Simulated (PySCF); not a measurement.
```xyz
15
charge 0, multiplicity 1
C     1.4518   -0.5641   -0.9049
C     0.4497   -0.2921    0.2433
C    -0.9299   -0.9563    0.0785
C    -1.8827    0.1424   -0.1081
N    -1.4355    1.2725    0.1753
C     0.0218    1.2447    0.3677
H     0.9770   -0.4476   -1.8930
H     1.9106   -1.5014   -0.7875
H     2.4654   -0.0396   -0.7128
H     0.9630   -0.5789    1.2194
H    -0.9847   -1.5547   -0.8754
H    -1.2687   -1.5738    0.8879
H    -2.9190    0.0250   -0.2310
H     0.4610    1.8929   -0.3947
H     0.3208    1.6954    1.3404
```

Geometry: a frame of a GFN2-xTB molecular-dynamics simulation, not a minimum.

Work out the structure from the coordinates.

The molecule is C₅H₉N. SMILES: `C[C@@H]1CC=NC1`. Independent rings (smallest set): 1 of 5 members. Among its groups: imine. Coordination, clear cases only: 3 C tetrahedral; 1 C trigonal planar; 1 N bent.

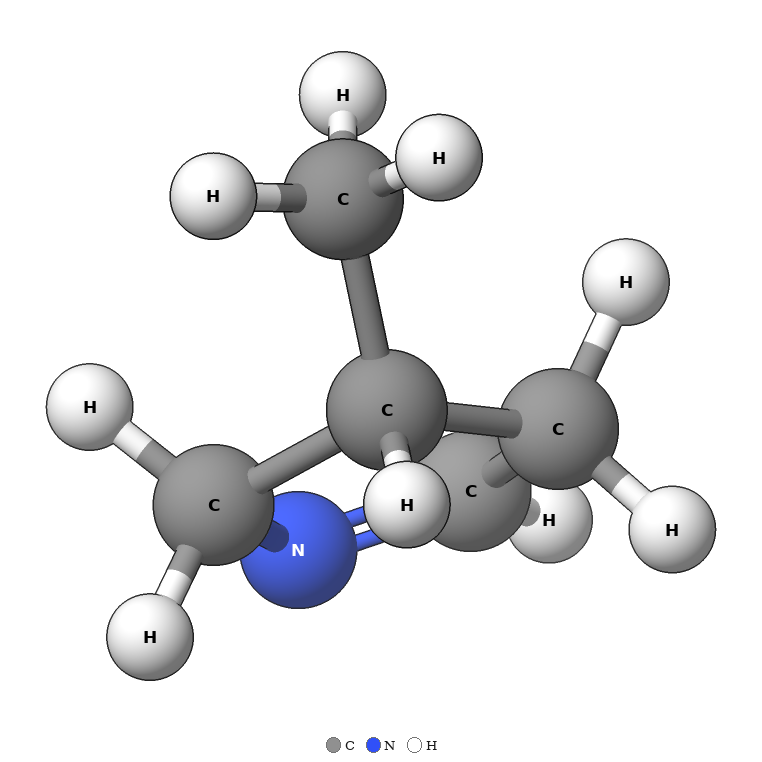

Cost: the PBE0/pcSseg-1 NMR shielding run behind this (15 atoms in its input) took 36 s of wall time on one thread (processor not recorded).
